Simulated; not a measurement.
# ZrSeS: zone-centre modes as displacements

A single layer of ZrSeS with a hexagonal cell, 3.0 Å from its lowest to its highest nuclei. The arrows show how the atoms move in three of the vibrations at the zone centre; half a period later all arrows turn round. Modes computed with PBEsol by linear response (a plane-wave cutoff of 420 eV and 12 × 12 × 1 k-points).

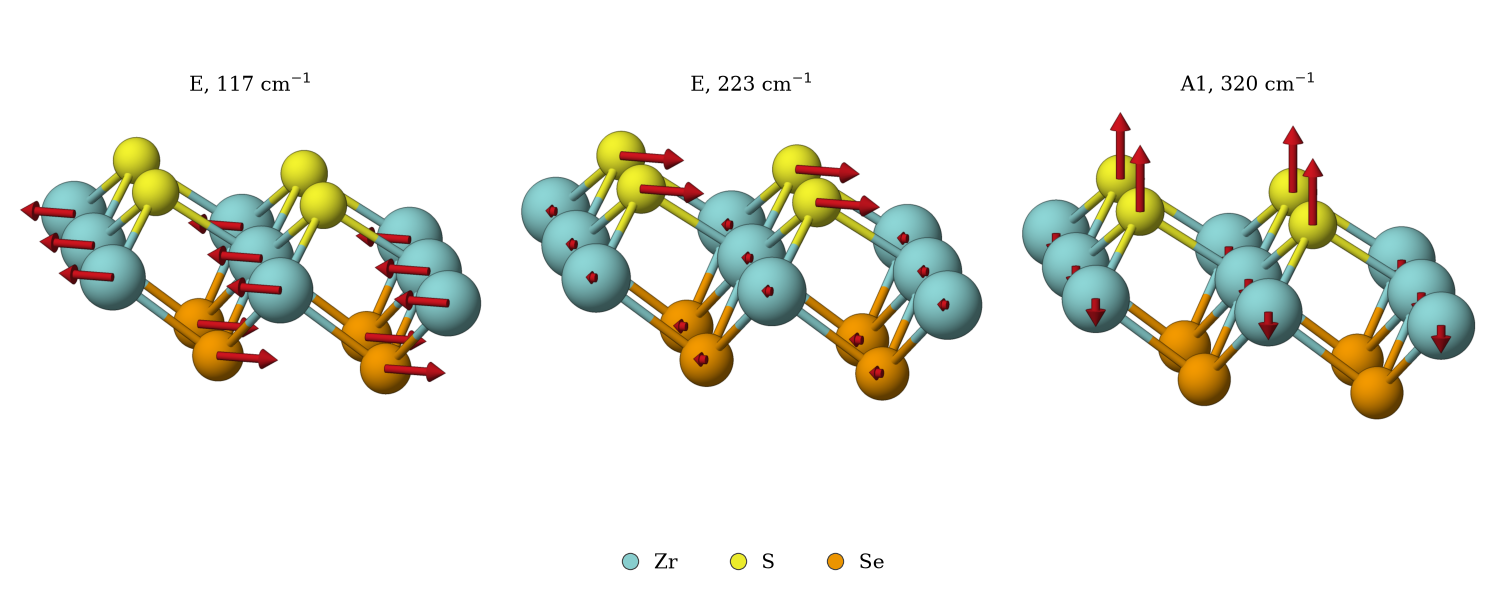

- The E mode at 117 cm⁻¹ is twofold, so the motion can also point elsewhere; in it Se has 52 % of the kinetic energy. It is active in infrared absorption and Raman scattering.
- The E mode at 223 cm⁻¹ is twofold, so the motion can also point elsewhere; in it S has 84 % of the kinetic energy. It is active in infrared absorption and Raman scattering.
- The A1 mode at 320 cm⁻¹: S has 66 % of the kinetic energy. It is seen in Raman scattering.

Cost of the run (DFPT phonons and Raman tensors, PBEsol, ZrSeS, 3 atoms, k-mesh 12×12×1, cutoff 420 eV): 5.6 min of wall time on 8 threads of Arm Neoverse V2, shared host.
